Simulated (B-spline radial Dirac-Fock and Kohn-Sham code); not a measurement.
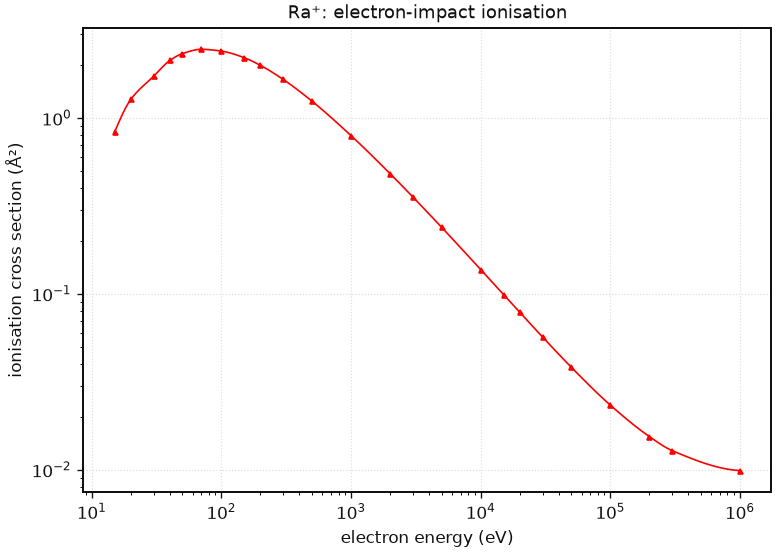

Electron-impact ionisation cross section, summed over subshells, against electron energy. Species: radium in charge state +1 (Ra⁺) ([Rn] 7s1). Computed with a radial B-spline solver: the relativistic binary-encounter-Bethe model (direct ionisation alone), good to a few tens of per cent.

Question: How does the peak position compare with the threshold?

Answer: It lies at about 6.9 times the lowest binding energy, 10.1 eV.
